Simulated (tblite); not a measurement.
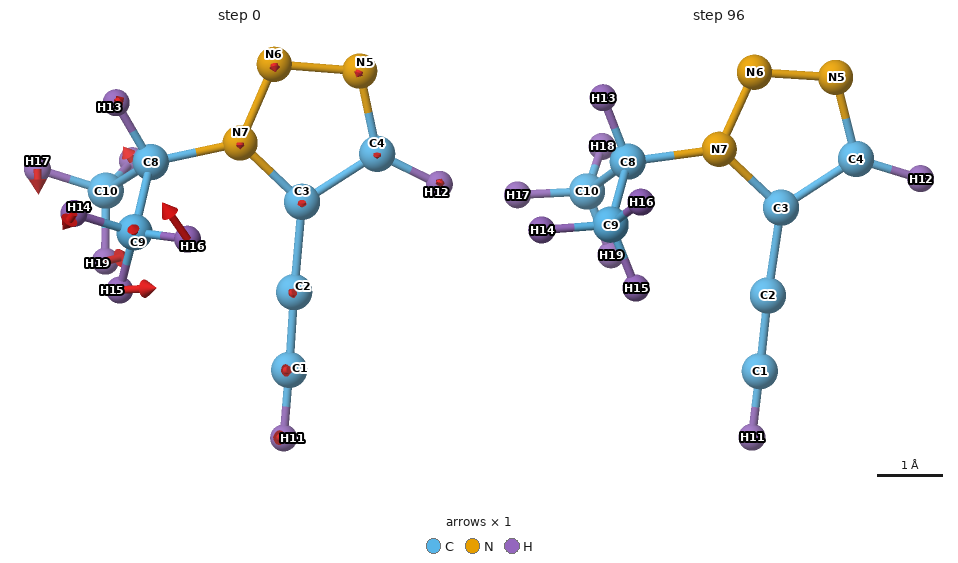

The structure of C7H9N3 before (left) and after (right) a relaxation, at one scale. The red arrows give the displacements, at their true length.

The picture is a ball-and-stick view, seen face on.

Computed with GFN2-xTB geometry optimisation, gas phase (tblite 0.8.0). 

Describe what moved and what it gained.

The energy falls by 15.4 kcal/mol in 96 geometry steps. The largest move after the best rigid fit is that of H16, 0.77 Å. By element the largest moves are H 0.77 Å, C 0.19 Å, N 0.13 Å. Some distances before and after: N5–N6 1.345 → 1.281 Å, C10–H17 1.119 → 1.086 Å, C9–H14 1.112 → 1.086 Å, C8–H13 1.121 → 1.096 Å. Among the angles between lasting bonds that change: C3–C4–H12 121.2° → 129.4°, H18–C10–H19 115.6° → 108.8°, N5–C4–H12 129.0° → 122.6°. Groups turn about C8–C9 by about 35°, C8–C10 by about 25°.

Run time: the GFN2-xTB geometry optimisation behind this (19 atoms in its input) took 0.72 s of wall time on one thread of Arm Neoverse V1, with a peak memory of 0.18 GiB. The host was shared with other jobs.
